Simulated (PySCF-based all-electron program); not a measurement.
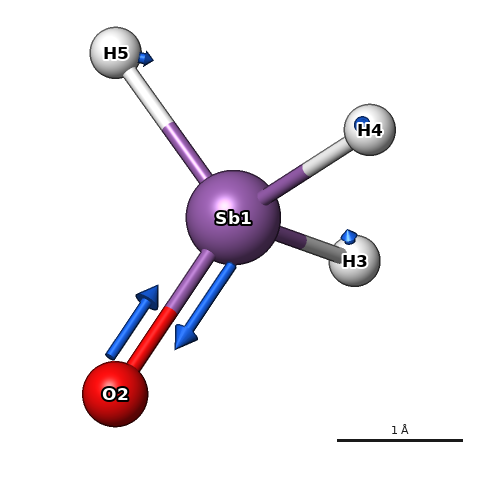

Arrows show the forces on the atoms, 2 Å of arrow for 1 eV/Å; forces under a tenth of the largest aren't drawn. Level of theory: HSE06, all-electron, scalar-relativistic (Koelling-Harmon), large uncontracted Gaussian sets (PySCF-based all-electron program).

Question: On which atom is the force largest, and how large is it?

Answer: On Sb1: 0.44 eV/Å.

Question: Which bond do the forces act along most?

Answer: Sb1–O2, now 1.820 Å: the forces pull its atoms together, so a first step downhill shortens it.

List the force components in the frame of the picture (x right, y up, z towards the viewer), in eV/Å.

| atom | Fx | Fy | Fz |
| --- | --- | --- | --- |
| Sb1 | −0.23 | −0.34 | 0.16 |
| O2 | 0.20 | 0.29 | −0.13 |
| H3 | −0.01 | 0.05 | 0.03 |
| H4 | −0.02 | 0.01 | −0.06 |
| H5 | 0.06 | −0.01 | 0.00 |
